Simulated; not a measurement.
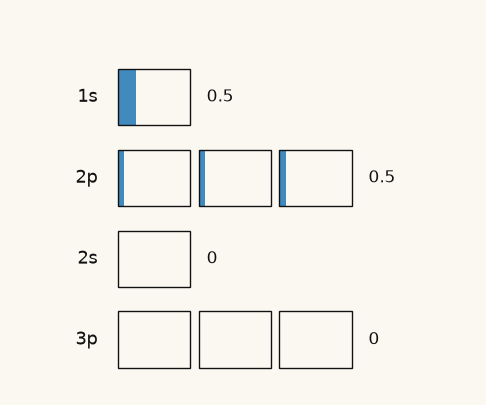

The outer shells as the input fills them: a box for each of the 2l + 1 orbitals, shaded by the share of the shell that is filled, with the electron count at the right.

# H: atomic calculation

H, configuration 1s0.5 2p0.5 2s0 3p0. Level asked for: scalar-relativistic Kohn-Sham, SOGGA, spin-polarised, spherical densities, finite nucleus (a radial solver).

**The input**
```
Z 1
configuration 1s0.5 2p0.5 2s0 3p0
relativity scalar-relativistic
functional sogga,pbe
spin polarised
nucleus finite rms 0.8783 fm
c 137.035999084
```

Energies in input and log are in hartree, lengths in bohr (the nuclear radius in fm).

**Log**
```
1s      1   0.5000          -0.41467857
2s      1   0.0000          -0.12500208
3p      1   0.0000          -0.05555597
Etot 16528035.52098088
Ekin 1750.158100149609
Encl -3010.683417848358
Eh 16554456.268715989
Exc -25160.22241741063
err 277989.84167827247
it 81
```

**What the run reported**

| quantity | value |
| --- | --- |
| outcome | not converged |
| total energy | 16528035.5210 hartree |
| kinetic energy | 1750.1581 hartree |
| electron–nucleus energy | −3010.6834 hartree |
| Hartree energy | 16554456.2687 hartree |
| exchange–correlation energy | −25160.2224 hartree |
| SCF iterations | 81 |
| hardware | 1 CPU thread, shared host |

**What went wrong**

The run did not meet its convergence test in 81 iterations, so its last values are not results.

Cost: the run behind this lasted 0.18 s of wall time on one thread (processor not recorded).
